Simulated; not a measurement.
# Potential energy on cooling a melt of TeO2 (96 atoms)

Calculated with an electronic-structure code: Kohn-Sham DFT, r2SCAN+D3(BJ), PAW (set soft_2), plane waves; cutoff 500 eV, Γ point, fermi-dirac smearing of 0.116 eV. A melt made by DFT dynamics from a random start is cooled at fixed volume, with the thermostat ramped from 1350 to 300 K at 520 K/ps; the atoms lag behind it. The run is cut into twelve blocks of equal length; the table gives means over the six coldest, with energies counted from the coldest.

```
mean temperature (K)  potential energy (meV/atom)
                 360                            0
                 474                        8.624
                 588                            ?
                 712                        42.29
                 838                        58.60
                 853                        82.99
```

**Question.** Fit a straight line to the rows given and interpolate to the withheld row.

**Working.**

For a solid that vibrates harmonically, the potential energy per atom rises as (3/2) k_B T, a line in u = T with slope 0.1293 meV/K.

| u = T (K) | v (meV/atom) |
| --- | --- |
| 359.672 | 0 |
| 473.757 | 8.62351 |
| 711.612 | 42.2940 |
| 838.200 | 58.5960 |
| 852.805 | 82.9927 |

With n = 5: mean u = 647.209, mean v = 38.5012, Σ(u − ū)² = 195658.20, Σ(u − ū)(v − v̄) = 29482.34. Slope b = 29482.34 / 195658.20 = 0.15068; intercept a = v̄ − b ū = -59.022.

At T = 588.3 K, v = a + b u.

Prediction at 588: 29.62 meV/atom. The run gave 27.76 meV/atom, so the fit is high by 1.9 meV/atom (6.7 % of the value).

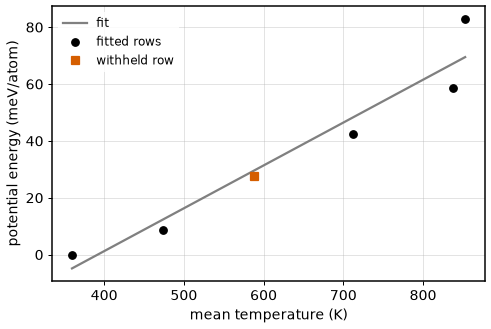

The fit, the rows that it rests on and the withheld row.

The slope, 0.151 meV/K, is 1.2 times the harmonic value, close to that of a harmonic solid. Over the five hottest of the twelve blocks the slope is 0.115 meV/K. The blocks scatter about the line (correlation 0.97), so the slope is rough. Among the rows given, the largest miss of the fit is at 853, by 14 meV/atom (16 % of the range of the table).

Limits: At this rate the structure lags behind the temperature, and block means over so few atoms scatter. Classical nuclei: no zero-point motion.

Run time: 11 min on 1 × NVIDIA GB200 with 32 threads of Arm Neoverse V2, shared host (dynamics of 1010 steps, r2SCAN+D3(BJ), TeO2, 96 atoms, k-mesh 1×1×1, cutoff 500 eV).

[Logs are printed without paths, hosts, clocks, repeated set-up lines and the standing remarks that a program may print on its own settings, such as how far it seeks lower states.]

[Hosts, paths, dates, database ids (printed as entryN), source tags and the programs' standing remarks are cut or masked in the printed files.]
